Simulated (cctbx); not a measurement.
# What bonding does to the structure factors of BaBi₃

BaBi₃, cubic, space group Pm3̄m (No. 221), with a = 5.167 Å. Static structure factors of the conventional cell, from a density by PBE in GPAW (a 450 eV cutoff and 5 × 5 × 5 k-points), are set against those of free spherical atoms at the same places. The geometry is the one relaxed with PBE.

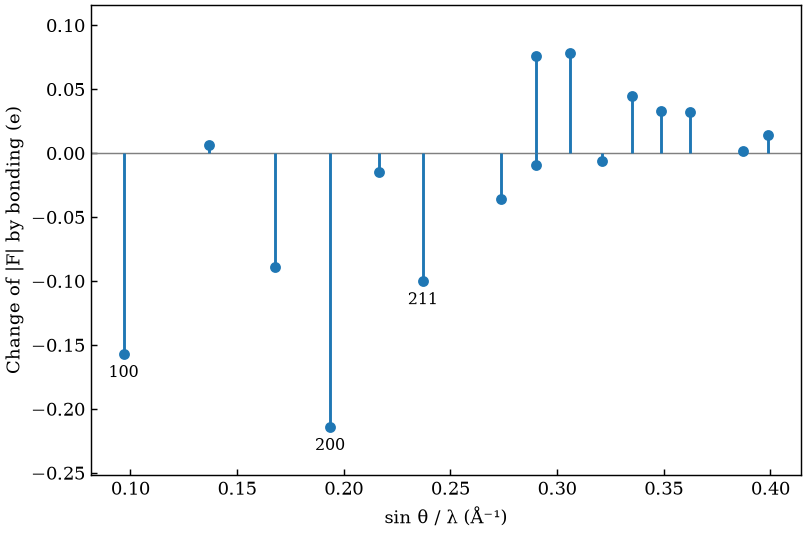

Among the reflections shown the largest change is on 200: |F| goes from 257.13 to 256.92 e, a change of −0.1 %. Past 0.27 Å⁻¹ no reflection shown changes by more than 0.08 e. Bonding rearranges the outer electrons, which are spread out and therefore scatter to small angles alone.

| reflection | d (Å) | free atoms (e) | crystal (e) | change (e) |
| --- | --- | --- | --- | --- |
| 100 | 5.167 | 27.22 | 27.06 | −0.157 |
| 110 | 3.654 | 26.69 | 26.70 | 0.006 |
| 111 | 2.983 | 265.26 | 265.17 | −0.089 |
| 200 | 2.583 | 257.13 | 256.92 | −0.214 |
| 210 | 2.311 | 25.29 | 25.28 | −0.015 |
| 211 | 2.109 | 24.94 | 24.84 | −0.100 |
| 220 | 1.827 | 233.20 | 233.16 | −0.036 |
| 221 | 1.722 | 23.98 | 24.05 | 0.076 |

Whether BaBi₃ takes this structure at room conditions isn't tested here.

Unless a measurement is named, the values are calculated.

Wall times in the study that this comes from, which may hold more runs than are used here (BaBi3), on shared hosts:

| program | run | level | atoms | k-mesh | cutoff | hardware | wall time |
| --- | --- | --- | --- | --- | --- | --- | --- |
| GPAW | SCF and density | PBE | 4 | 5×5×5 | 450 eV | 4 MPI ranks of Arm Neoverse N1 | 20 s |
| cctbx | structure factors | – | – | – | – | 1 thread of Arm Neoverse N1 | 0.54 s |

Each time is that of one step. Some steps read the files of earlier runs, which need not all be listed here.
